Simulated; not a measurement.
# A defect in a wire: (3,3) C nanotube, B in place of one C

Aim: how much does this defect scatter, and at which energies?

Method: DFT PBE, plane waves, PAW; relaxation of a wire's period, in the first sound run; inputs show where later runs differ.

## (1) Starting point

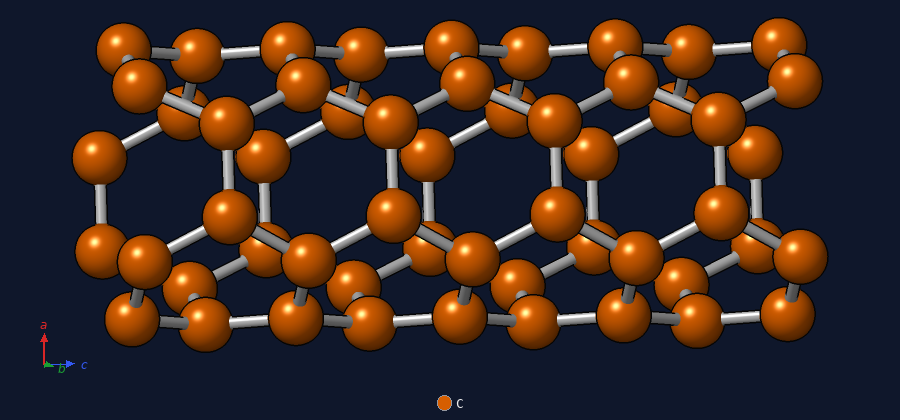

The cell as given, from the side, with the c axis across the page (carbon orange). 1×1×4 cells are drawn. Some periodic images of atoms are drawn too.

The cell holds 12 atoms: 12 C. Cell: a = 10.868 Å, b = 10.806 Å, c = 2.460 Å, α = 90.0°, β = 90.0°, γ = 90.0°. Vacuum lies along a and b. The structure's axis is c.

## (2) Relaxation of atoms and period

Band widths follow the bond lengths, so the wire is relaxed first. The atoms and the third cell vector are free; the box across stays fixed as vacuum. A Fermi-Dirac smearing is set since the result may be a metal. The pressure printed is a third of the stress's trace over the whole box, vacuum included; only the stress along the axis is relaxed.

File input.yaml:

```yaml
crystal:
  lattice:
    - [10.868, 0.0, 0.0]
    - [0.0, 10.806, 0.0]
    - [0.0, 0.0, 2.4595121467]
  atoms:
    - { symbol: C, position: [0.643369038, 0.621000301, 0.0] }
    - { symbol: C, position: [0.687154982, 0.500009175, 0.0] }
    - { symbol: C, position: [0.31284505, 0.500009175, 0.5] }
    - { symbol: C, position: [0.356630994, 0.379018048, 0.5] }
    - { symbol: C, position: [0.467500897, 0.685378334, 0.5] }
    - { symbol: C, position: [0.593577499, 0.663020078, 0.5] }
    - { symbol: C, position: [0.593577499, 0.336998271, 0.5] }
    - { symbol: C, position: [0.675868157, 0.435631141, 0.5] }
    - { symbol: C, position: [0.324131875, 0.564387208, 0.0] }
    - { symbol: C, position: [0.406422533, 0.663020078, 0.0] }
    - { symbol: C, position: [0.406422533, 0.336998271, 0.0] }
    - { symbol: C, position: [0.532499135, 0.314640015, 0.0] }
kpoints:
  mp_grid: { grid: [1, 1, 33] }
scf:
  occupations: { method: fermi_dirac, width: 0.05 }
hamiltonian:
  xc: pbe
relax:
  cell: { fix: [a, b, alpha, beta, gamma] }
  max_steps: 60
```

Started as:

```bash
$ dft run input.yaml --threads 4 --pin off --max-ram 16384MiB --backend cpu --events-out ev --progress --plain --runs-dir out
```

Numbers of over 12 decimals in the logs are rounded to 6 here.

Log:

```text
Engine: dft, aarch64-unknown-linux-gnu
Pseudopotentials: kind: paw
Pseudopotential: C, paw, valence charge 4, recommended cutoff 420 eV (normal), C.paw
Functional definition: PBE
  parameter kappa = 0.804
  parameter beta = 0.066725
  exchange = pbe_x(kappa = kappa, mu = beta*pi^2/3)
  correlation = pbe_c(beta = beta)
Crystal: 12 atoms, lattice volume = 288.844 Å³
Basis set: ecut = 420 eV, 5637 PW (Γ), exchange–correlation on 150×150×36 points (8 copies of the dense FFT grid, shifted against one another)
Bands: 36, of which v1, the nominal top of the filled ones, is band 24 counted from 1 (23 counted from 0)
Symmetry: 4 space group operations
Space group: P21/m (ITA 11), of the structure as read, at distance tolerance 6.6e-5 Å
k-points: 17 of 33
Non-local potential: C, projectors of the file, l = 0: 2, l = 1: 2, l = 2: 1
PAW form: soft (Blöchl's): semilocal exchange-correlation on the pseudo side does not see the compensation charge
PAW one-centre angular grid: C, 110 points (default); XC on 64 Gauss nodes
Initial density: superposition of atomic densities (neutral atoms: chi_scale 0, normalization atom), corrected by the library's trained network
Initial wavefunctions: pseudopotential atomic-orbital guess
Functional: x = pbe(κ = 0.804, μ = 0.219515), c = pbe(β = 0.066725)
SCF iter   1: F=—  HF=-3005.117224 eV  |F-HF|=—  |Δ(HF+E_count)|=         —  Δρ=6.24e-3  dr2=6.55e-2  ethr=1.77e-3  ⟨swp⟩=12.7  Hψ=4230  notcnv=0  defer=43
preconditioner: auto → LDOS  [insulator: Δε(μ)=0.149 eV  Ē_g=14.057 eV  σ=0.050 eV  W_gap=0.63  n_scr=36 (ndim 8)  ℏωp=15.1 eV  f_vac=0.617  D(μ)=0.79/eV (n_scr^D=4)  ε∞_Penn≈2.2  β→1.0]
SCF iter   2: F=—  HF=-3005.124068 eV  |F-HF|=—  |Δ(HF+E_count)|=   6.84e-3  Δρ=1.54e-3  dr2=8.16e-3  ethr=1.36e-4  ⟨swp⟩=3.6  Hψ=1383  notcnv=0  defer=69
SCF iter   3: F=—  HF=-3005.121274 eV  |F-HF|=—  |Δ(HF+E_count)|=   2.79e-3  Δρ=3.77e-4  dr2=1.15e-3  ethr=1.70e-5  ⟨swp⟩=2.0  Hψ=1036  notcnv=0  defer=69
SCF iter   4: F=—  HF=-3005.121024 eV  |F-HF|=—  |Δ(HF+E_count)|=   2.50e-4  Δρ=1.25e-4  dr2=1.21e-4  ethr=2.39e-6  ⟨swp⟩=2.0  Hψ=918  notcnv=0  defer=69
SCF iter   5: F=—  HF=-3005.120993 eV  |F-HF|=—  |Δ(HF+E_count)|=   3.18e-5  Δρ=2.85e-5  dr2=4.76e-6  ethr=2.53e-7  ⟨swp⟩=2.1  Hψ=887  notcnv=0  defer=69
SCF iter   6: F=—  HF=-3005.120788 eV  |F-HF|=—  |Δ(HF+E_count)|=   2.04e-4  Δρ=8.36e-6  dr2=5.82e-7  ethr=9.91e-9  ⟨swp⟩=2.1  Hψ=984  notcnv=0  defer=69
SCF iter   7: F=-3005.120788 eV  HF=-3005.120788 eV  |F-HF|=1.06e-8  |Δ(HF+E_count)|=   9.09e-8  Δρ=1.69e-6  dr2=1.69e-8  ethr=2.08e-10  ⟨swp⟩=5.0  Hψ=2186  notcnv=0
SCF 1 converged in 7 iterations: F = -3005.120788 eV  dr2 = 1.69e-8
  greatest PAW one-centre occupation: 0.679 electrons in one spin orbital (limit 2), on the C atom at site 3 (counted from 0), in its partial waves of l = 0
relax step   1: F+E_penalty+E_count = -3005.12078838 eV  Δ(F+E_penalty+E_count) = +0.000e0 eV  max|allowed force component| = 1.030e0 eV/Å  Δτ_max = 0.0000 Å  P = +5.740 GPa  Ω = 288.844 Å³  fix = [a, b, alpha, beta, gamma]  reactions: a +6.817, b +6.801 GPa; gamma -0.012 GPa/rad  (7 SCF iters, dr2 threshold 1.00e-7 eV, accepted)
Crystal: 12 atoms, lattice volume = 288.884 Å³
Initial density: handed on by an earlier stage of this run
Initial wavefunctions: those handed on with the density
iter 1 solved again at ethr=7.46e-4 eV; its pass at ethr=3.10e-3 eV (dr2=3.58e-1 eV) is discarded
SCF iter   1: F=—  HF=-3005.594216 eV  |F-HF|=—  |Δ(HF+E_count)|=         —  Δρ=1.14e-2  dr2=3.44e-1  ethr=7.46e-4  ⟨swp⟩=2.5  Hψ=2835  notcnv=0
preconditioner: auto → LDOS  [insulator: Δε(μ)=0.160 eV  Ē_g=13.712 eV  σ=0.050 eV  W_gap=0.66  n_scr=36 (ndim 8)  ℏωp=15.1 eV  f_vac=0.599  D(μ)=0.72/eV (n_scr^D=4)  ε∞_Penn≈2.2  β→1.0]
SCF iter   2: F=—  HF=-3005.638402 eV  |F-HF|=—  |Δ(HF+E_count)|=   4.42e-2  Δρ=7.25e-3  dr2=4.67e-1  ethr=7.16e-4  ⟨swp⟩=4.9  Hψ=2032  notcnv=0  defer=19
SCF iter   3: F=—  HF=-3005.496554 eV  |F-HF|=—  |Δ(HF+E_count)|=   1.42e-1  Δρ=9.32e-4  dr2=1.46e-3  ethr=7.16e-4  ⟨swp⟩=3.3  Hψ=1145  notcnv=0  defer=27
SCF iter   4: F=—  HF=-3005.495989 eV  |F-HF|=—  |Δ(HF+E_count)|=   5.65e-4  Δρ=1.09e-4  dr2=2.87e-5  ethr=3.04e-6  ⟨swp⟩=2.3  Hψ=1208  notcnv=0  defer=42
SCF iter   5: F=—  HF=-3005.495899 eV  |F-HF|=—  |Δ(HF+E_count)|=   9.04e-5  Δρ=1.75e-5  dr2=9.06e-7  ethr=2.50e-9  ⟨swp⟩=3.9  Hψ=2647  notcnv=0
SCF iter   6: F=-3005.495899 eV  HF=-3005.495899 eV  |F-HF|=3.54e-7  |Δ(HF+E_count)|=   1.10e-7  Δρ=1.11e-5  dr2=4.45e-7  ethr=1.89e-9  ⟨swp⟩=2.9  Hψ=2192  notcnv=0
SCF 2 converged in 6 iterations: F = -3005.495899 eV  dr2 = 4.45e-7
  greatest PAW one-centre occupation: 0.670 electrons in one spin orbital (limit 2), on the C atom at site 10 (counted from 0), in its partial waves of l = 0
relax step   2: F+E_penalty+E_count = -3005.49589860 eV  Δ(F+E_penalty+E_count) = -3.751e-1 eV  max|allowed force component| = 4.769e-1 eV/Å  Δτ_max = 0.0505 Å  P = +1.840 GPa  Ω = 288.884 Å³  energy of the carried Pulay correction = -5.018e-5 eV  fix = [a, b, alpha, beta, gamma]  reactions: a +2.075, b +2.053 GPa; gamma -0.011 GPa/rad  (6 SCF iters, dr2 threshold 1.20e-6 eV, accepted)
Crystal: 12 atoms, lattice volume = 289.574 Å³
Basis set: ecut = 420 eV, 5661 PW (Γ), exchange–correlation on 150×150×36 points (8 copies of the dense FFT grid, shifted against one another)
iter 1 solved again at ethr=1.21e-4 eV; its pass at ethr=3.10e-3 eV (dr2=5.79e-2 eV) is discarded
SCF iter   1: F=—  HF=-3005.556725 eV  |F-HF|=—  |Δ(HF+E_count)|=         —  Δρ=4.53e-3  dr2=5.66e-2  ethr=1.21e-4  ⟨swp⟩=2.6  Hψ=2535  notcnv=0
preconditioner: auto → Resta (q_TF=auto, 2.022 Å⁻¹)  ε∞=2.2  [insulator: Δε(μ)=0.289 eV  Ē_g=13.672 eV  σ=0.050 eV  W_gap=0.89  n_scr=36 (ndim 8)  ℏωp=15.1 eV  f_vac=0.596  D(μ)=0.37/eV (n_scr^D=0)  ε∞_Penn≈2.2  vacuum switching on, ρ_ref=1.4e-2 e/Å³]
SCF iter   2: F=—  HF=-3005.540770 eV  |F-HF|=—  |Δ(HF+E_count)|=   1.60e-2  Δρ=1.64e-3  dr2=3.74e-3  ethr=1.18e-4  ⟨swp⟩=2.1  Hψ=1053  notcnv=0
SCF iter   3: F=—  HF=-3005.540027 eV  |F-HF|=—  |Δ(HF+E_count)|=   7.44e-4  Δρ=5.27e-4  dr2=4.63e-4  ethr=7.80e-6  ⟨swp⟩=2.5  Hψ=1035  notcnv=0
SCF iter   4: F=—  HF=-3005.539907 eV  |F-HF|=—  |Δ(HF+E_count)|=   1.20e-4  Δρ=8.28e-5  dr2=4.43e-5  ethr=9.64e-7  ⟨swp⟩=2.4  Hψ=896  notcnv=0
SCF iter   5: F=—  HF=-3005.539901 eV  |F-HF|=—  |Δ(HF+E_count)|=   5.34e-6  Δρ=3.44e-5  dr2=4.41e-6  ethr=9.22e-8  ⟨swp⟩=2.2  Hψ=930  notcnv=0
SCF iter   6: F=-3005.539904 eV  HF=-3005.539903 eV  |F-HF|=1.26e-7  |Δ(HF+E_count)|=   2.05e-6  Δρ=9.96e-6  dr2=2.31e-7  ethr=2.50e-9  ⟨swp⟩=4.6  Hψ=1983  notcnv=0
SCF 3 converged in 6 iterations: F = -3005.539904 eV  dr2 = 2.31e-7
  greatest PAW one-centre occupation: 0.667 electrons in one spin orbital (limit 2), on the C atom at site 2 (counted from 0), in its partial waves of l = 0
relax step   3: F+E_penalty+E_count = -3005.53990361 eV  Δ(F+E_penalty+E_count) = -4.401e-2 eV  max|allowed force component| = 1.823e-1 eV/Å  Δτ_max = 0.0194 Å  P = +0.138 GPa  Ω = 289.574 Å³  energy of the carried Pulay correction = -9.094e-4 eV  fix = [a, b, alpha, beta, gamma]  reactions: a +0.195, b +0.171 GPa; gamma -0.008 GPa/rad  (6 SCF iters, dr2 threshold 1.20e-6 eV, accepted)
[...]
relax step   4: F+E_penalty+E_count = -3005.54198311 eV  Δ(F+E_penalty+E_count) = -2.080e-3 eV  max|allowed force component| = 8.870e-3 eV/Å  Δτ_max = 0.0027 Å  P = -0.038 GPa  Ω = 289.737 Å³  energy of the carried Pulay correction = -1.113e-3 eV  fix = [a, b, alpha, beta, gamma]  reactions: a -0.004, b -0.029 GPa; gamma -0.009 GPa/rad  (4 SCF iters, dr2 threshold 1.20e-6 eV, accepted)
[...]
relax step   5: F+E_penalty+E_count = -3005.54209383 eV  Δ(F+E_penalty+E_count) = -1.107e-4 eV  max|allowed force component| = 1.111e-3 eV/Å  Δτ_max = 0.0004 Å  P = -0.009 GPa  Ω = 289.663 Å³  energy of the carried Pulay correction = -1.020e-3 eV  fix = [a, b, alpha, beta, gamma]  reactions: a -0.012, b -0.034 GPa; gamma -0.010 GPa/rad  (5 SCF iters, dr2 threshold 1.61e-8 eV, accepted)
Initial wavefunctions: pseudopotential atomic-orbital guess (no wavefunctions were taken with the density)
iter 1 solved again at ethr=7.29e-7 eV; its pass at ethr=3.10e-3 eV (dr2=3.50e-4 eV) is discarded
SCF iter   1: F=—  HF=-3005.543204 eV  |F-HF|=—  |Δ(HF+E_count)|=         —  Δρ=1.43e-5  dr2=8.47e-8  ethr=7.29e-7  ⟨swp⟩=6.2  Hψ=5738  notcnv=0  defer=2
eigensolver tolerance schedule: the retry pair's looser diagonalisation over-reported the residual by 4131.57 of it (diagonalisation noise at 34.85 of the residual, at the tolerance the schedule requests for it); recorded, not acted on — ethr = c·dr2/N_el stays at c = 1.0e-1
preconditioner: auto → Resta (q_TF=auto, 2.022 Å⁻¹)  ε∞=2.2  [insulator: Δε(μ)=0.295 eV  Ē_g=13.726 eV  σ=0.050 eV  W_gap=0.90  n_scr=36 (ndim 8)  ℏωp=15.1 eV  f_vac=0.596  D(μ)=0.34/eV (n_scr^D=0)  ε∞_Penn≈2.2  vacuum switching on, ρ_ref=1.4e-2 e/Å³]
SCF iter   2: F=—  HF=-3005.543135 eV  |F-HF|=—  |Δ(HF+E_count)|=   6.90e-5  Δρ=7.21e-6  dr2=2.06e-8  ethr=1.76e-10  ⟨swp⟩=3.5  Hψ=1444  notcnv=0  defer=1
SCF iter   3: F=—  HF=-3005.543138 eV  |F-HF|=—  |Δ(HF+E_count)|=   3.46e-6  Δρ=2.60e-6  dr2=8.49e-9  ethr=4.30e-11  ⟨swp⟩=3.5  Hψ=1189  notcnv=0  defer=1
SCF iter   4: F=—  HF=-3005.543138 eV  |F-HF|=—  |Δ(HF+E_count)|=   3.95e-7  Δρ=4.27e-7  dr2=5.57e-10  ethr=1.77e-11  ⟨swp⟩=2.4  Hψ=956  notcnv=0  defer=1
SCF iter   5: F=-3005.543138 eV  HF=-3005.543138 eV  |F-HF|=7.87e-11  |Δ(HF+E_count)|=   2.11e-9  Δρ=1.34e-7  dr2=2.99e-11  ethr=1.00e-12  ⟨swp⟩=5.0  Hψ=2178  notcnv=0
SCF 6 converged in 5 iterations: F = -3005.543138 eV  dr2 = 2.99e-11
relax step   6: F+E_penalty+E_count = -3005.54313849 eV  Δ(F+E_penalty+E_count) = -1.045e-3 eV  max|allowed force component| = 1.078e-3 eV/Å  Δτ_max = 0.0000 Å  P = -0.000 GPa  Ω = 289.663 Å³  fix = [a, b, alpha, beta, gamma]  reactions: a +0.002, b -0.023 GPa; gamma -0.008 GPa/rad  stress off target by 2.08e-2 GPa on what of the cell is left free  SCF on the basis re-selected at this cell (its energy is not comparable with the rows above)  (5 SCF iters)
basis re-selected at this cell: Δ(F+E_penalty+E_count) = -1.045e-3 eV, ΔP = +0.008 GPa vs the last step (what re-selecting the basis moved, of the pressure what is left beyond the Pulay correction that the steps carried, after the strain that the cell walked since its last selection, with what the two solves' SCF thresholds leave and, on support functions, any second-order correction that the steps lacked; it is no m [...]
SCF converged after 5 iterations
Free energy (F): -3005.543138 eV
Harris-Foulkes:  -3005.543138 eV  (|F-HF|=7.87e-11)
Internal energy: -3005.539400 eV  (E = F + TS)
E sigma→0 (E₀):  -3005.541269 eV
Entropy (-TS):   -0.003739 eV (-0.312 meV/atom)
Fermi energy:    -0.001003 eV
--- Per-component energies (eV) ---
  E_band       = -450.309516
  E_kinetic    = 1085.987896
  E_local      = -9903.666085  (includes V_loc(G=0)·N_el)
  E_nonlocal   = 326.383751
  E_hartree    = 4415.622352
  E_xc         = -573.292101
  E_vxc        = -709.631115  (∫ρ·V_xc dr)
  E_paw        = -1191.314148  (= ΣΔE_a)
  E_vpaw       = -80.628690  (= ΣTr[D̂ρ^β])
  E_aug_tail   = 0.000090  (compensation charges beyond the density's cutoff)
  E_ewald      = 2834.738846
  E_smearing   = -0.003739  (= −TS)
  E_closure    = 0.000000  (closes the sum)
  Σ components = -3005.543138   (vs F -3005.543138, Δ=0.00e0)
--- Forces (eV/Å), atoms counted from 1 ---
  atom   1  C     -0.00005142    -0.00046852    -0.00000000
  atom   2  C     -0.00048549     0.00080167    -0.00000000
  atom   3  C      0.00048549    -0.00080167     0.00000000
  atom   4  C      0.00005142     0.00046852     0.00000000
  atom   5  C      0.00070416    -0.00073346     0.00000000
  atom   6  C     -0.00054152     0.00026294    -0.00000000
  atom   7  C      0.00053418     0.00006101    -0.00000000
  atom   8  C     -0.00107778    -0.00043146     0.00000000
  atom   9  C      0.00107778     0.00043146    -0.00000000
  atom  10  C     -0.00053418    -0.00006101     0.00000000
  atom  11  C      0.00054152    -0.00026294     0.00000000
  atom  12  C     -0.00070416     0.00073346    -0.00000000
  max |Σ_I F_I| component: 3.25e-19 eV/Å
--- Stress (GPa, compression-positive) ---
        0.001870       0.007873      -0.000000
        0.007872      -0.022783       0.000000
       -0.000000       0.000000       0.020776
  P = ⅓ Tr σ = -0.0000 GPa (-0.000 kbar)
--- Relaxed structure (5 steps of the walk, 5 accepted, 1 SCFs on fresh bases) ---
  F+E_penalty+E_count = -3005.54313849 eV   max|allowed force component| = 1.078e-3 eV/Å   (the final SCF, on the basis selected at the relaxed cell)
  cell:  # Å, volume = 289.6627 Å³
    - [10.868, 0, 0.0]
    - [0, 10.806, 0.0]
    - [0.0, 0.0, 2.466482]
  atoms:
    - { symbol: C, position: [0.648270, 0.625321, 0.0] }
    - { symbol: C, position: [0.693514, 0.500081, 0.0] }
    - { symbol: C, position: [0.306486, 0.499919, 0.500000] }
    - { symbol: C, position: [0.351730, 0.374679, 0.500000] }
    - { symbol: C, position: [0.466301, 0.691757, 0.500000] }
    - { symbol: C, position: [0.596809, 0.668744, 0.500000] }
    - { symbol: C, position: [0.596794, 0.331411, 0.500000] }
    - { symbol: C, position: [0.681871, 0.433552, 0.500000] }
    - { symbol: C, position: [0.318129, 0.566448, 0.0] }
    - { symbol: C, position: [0.403206, 0.668589, 0.0] }
    - { symbol: C, position: [0.403191, 0.331256, 0.0] }
    - { symbol: C, position: [0.533699, 0.308243, 0.0] }
```

Wall time 13 s (4 threads of Arm Neoverse V2, shared host); peak memory 0.65 GiB.

The steps of the relaxation:

| step | energy less that of the first step (eV) | largest force component (eV/Å) | pressure (GPa) | volume (Å³) |
| --- | --- | --- | --- | --- |
| 1 | 0.0000 | 1.0299 | 5.74 | 288.84 |
| 2 | -0.3751 | 0.4769 | 1.84 | 288.88 |
| 3 | -0.4191 | 0.1823 | 0.14 | 289.57 |
| 4 | -0.4212 | 0.0089 | -0.04 | 289.74 |
| 5 | -0.4213 | 0.0011 | -0.01 | 289.66 |
| 6* | -0.4223 | 0.0011 | 0.00 | 289.66 |

Relaxation steps marked * repeat the geometry before them on a plane-wave basis chosen anew for their cell, so energy and pressure can jump there.

The run keeps the 4 symmetry operations that it works with, so distortions that break them were not tested.

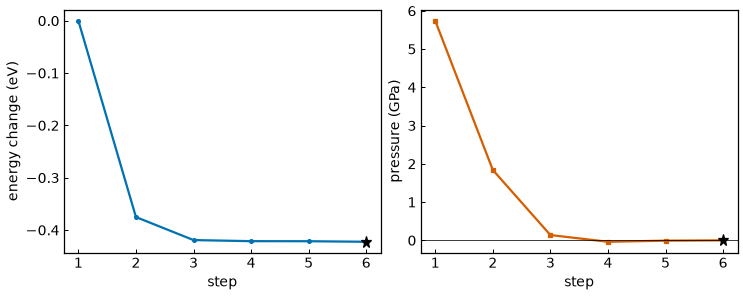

Energy and pressure along the relaxation. Stars mark steps on a basis chosen anew.

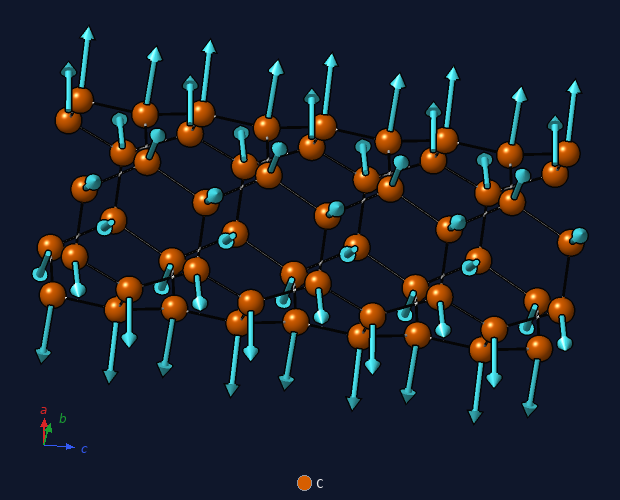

Displacements in the relaxation, exaggerated, measured against the changing cell; the longest in the cell stands for 0.07 Å. 1×1×4 cells are drawn. Some periodic images of atoms are drawn too.

```csv
cell as run,before,after,change
c (Å),2.460,2.466,+0.3 %
```

The atoms that moved most (Å, along periodic axes as changes of fractional coordinates times the final cell, across vacuum about the mean position):

```
atom      dx      dy     dz  length
  C6   0.035   0.062  0.000   0.071
 C11  -0.035  -0.062  0.000   0.071
  C1   0.053   0.047  0.000   0.071
  C4  -0.053  -0.047  0.000   0.071
  C5  -0.013   0.069  0.000   0.070
 C12   0.013  -0.069  0.000   0.070
 C10  -0.035   0.060  0.000   0.070
  C7   0.035  -0.060  0.000   0.070
```

This step gave:

| Item | Value |
| --- | --- |
| energy at zero smearing | -3005.5413 eV |
| cell length along the wire | 2.466 Å |

The cell's length comes to 2.466 Å with spin left out.

[end of part 1 of 4]

[Logs are printed without paths, hosts, clocks, repeated set-up lines and the standing remarks that a program may print on its own settings, such as how far it seeks lower states.]

[Hosts, paths, dates, database ids (printed as entryN), source tags and the programs' standing remarks are cut or masked in the printed files.]
